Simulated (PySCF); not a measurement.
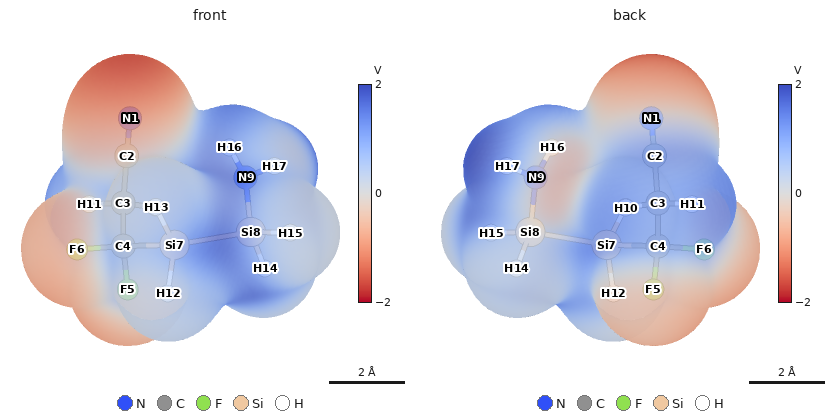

Figure 1: C3H8F2N2Si2 (SMILES N#CCC(F)(F)[SiH2][SiH2]N). The electrostatic potential painted on the density surface at 0.002 e/bohr³, seen from the front and from behind; red is negative and blue positive.

Geometry: GFN2-xTB.

These are results of PySCF, PBE0/pcSseg-1, SCF density, gas phase, non-relativistic, not measurements.

Input

```
{"job": {"kind": "nmr", "xc": "PBE0", "basis": "pcSseg-1"}, "charge": 0, "multiplicity": 1}
N      1.880141     1.975319    -1.036975
C      1.702077     1.235312    -0.183946
C      1.459933     0.305201     0.883428
C      1.171848    -1.099585     0.346953
F      0.750409    -1.863844     1.411384
F      2.351327    -1.680780    -0.037791
Si    -0.140669    -1.239003    -1.087493
Si    -2.044041    -0.080742    -0.469705
N     -1.535460     1.532489    -0.125864
H      0.583399     0.635822     1.447849
H      2.330989     0.279302     1.547404
H     -0.292365    -2.689882    -1.209439
H      0.619825    -0.770030    -2.250199
H     -2.662861    -0.509477     0.789086
H     -3.060897    -0.215126    -1.527812
H     -0.906224     2.003423    -0.758654
H     -2.214428     2.193632     0.218260
```

Launched as:

```sh
OMP_NUM_THREADS=1 python probes_run.py task.json out
```

> Describe the electrostatic potential map.

The most negative region (about −1.6 V) lies over N1, the most positive (about +1.9 V) over H17. N1 is a likely acceptor of a hydrogen bond.

> What dipole moment does the calculation give?

Its dipole moment is 2.90 D.

Timing: the PBE0/pcSseg-1 NMR shielding run behind this (17 atoms in its input) needed 80 s on one thread of Arm Neoverse N1, with a peak memory of 0.93 GiB. The host was shared, so the time is rough.
